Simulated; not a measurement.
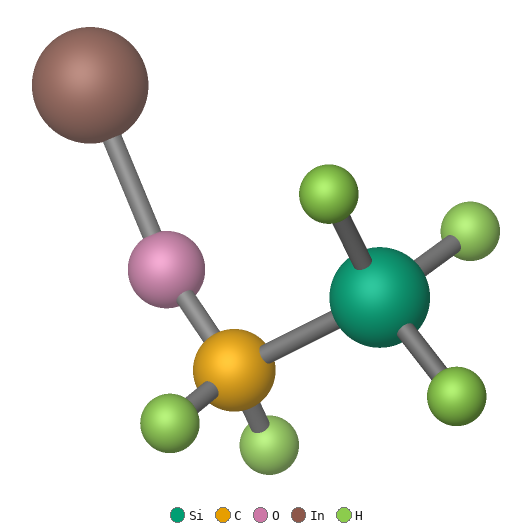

The structure as it stands in the input.

Input file:

```yaml
crystal:
  periodic: [false, false, false]
  atoms:
    - {symbol: Si, position_ang: [0.095161, 0.837862, -0.738679]}
    - {symbol: C, position_ang: [0.623741, -0.451886, 0.534144]}
    - {symbol: O, position_ang: [-0.431405, -1.334238, 0.763536]}
    - {symbol: In, position_ang: [-2.392390, -1.711644, 1.057314]}
    - {symbol: H, position_ang: [-0.273508, 0.163123, -2.013800]}
    - {symbol: H, position_ang: [-1.124926, 1.526385, -0.222526]}
    - {symbol: H, position_ang: [1.138795, 1.865329, -1.023677]}
    - {symbol: H, position_ang: [1.509033, -0.993458, 0.167055]}
    - {symbol: H, position_ang: [0.943999, 0.052125, 1.459632]}
basis:
  gaussian: {orbitals: def2-SVP}
hamiltonian: {xc: {name: r2SCAN}, dispersion: d3bj}
md: {timestep: 0.5 fs, n_steps: 20, ensemble: nvt_nose_hoover, temperature: 300, initial_velocities: maxwell_boltzmann, seed: 309}
```

Command:

```sh
dft run in.yaml --threads 4 --pin off --events-out ev --progress --plain --max-ram 10444MiB
```

What the program printed (its end):

```
mean field -16211.68464529 eV, -595.7684220399 hartree, gradient 1.6e-5 eV, S^2 0.000000; 1 other end points of the search recorded, 0 dependent functions left out
the calculation of the forces begins
reference -16211.68465779 eV, -595.7684224993 hartree; 27, 27 occupied and 70, 70 virtual orbitals, 1103 factors
md step    20: t =    10.00 fs  T =   136.2 K  F+E_penalty+E_count = -16211.74466833 eV  E_kin = 0.123215 eV  conserved = -16211.62179377 eV  (28 SCF iters)
Total energy: -16211.74468084 eV, -595.7706283055 hartree
Atom 0 at     0.085245     0.850198    -0.731107 Å, force    -0.335832    -0.301900    -0.896100 eV/Å
Atom 1 at     0.607523    -0.452876     0.547635 Å, force     0.594190    -0.489295    -1.625445 eV/Å
Atom 2 at    -0.394268    -1.350209     0.799655 Å, force    -0.898061    -0.355892     0.392454 eV/Å
Atom 3 at    -2.394004    -1.710930     1.053579 Å, force     0.107562    -0.026614    -0.007832 eV/Å
Atom 4 at    -0.372017     0.092618    -1.984009 Å, force     0.309771     0.140146     0.471417 eV/Å
Atom 5 at    -1.134439     1.673287    -0.453713 Å, force     0.040100     0.038287     0.428725 eV/Å
Atom 6 at     1.200371     1.746838    -1.141943 Å, force     0.130230     0.148012     0.032798 eV/Å
Atom 7 at     1.451088    -0.974893     0.003549 Å, force    -0.204888     0.206024     0.096266 eV/Å
Atom 8 at     1.112292    -0.084127     1.423263 Å, force     0.256927     0.641232     1.107717 eV/Å
Dipole moment:    -0.239093    -0.074845     0.219578 e Å
```

Self-consistency was reached.

Cost: the run behind this (9 atoms in its input) took 40 s (wall time) on 4 threads of Arm Neoverse V2. The host was shared, and the program was a development build.
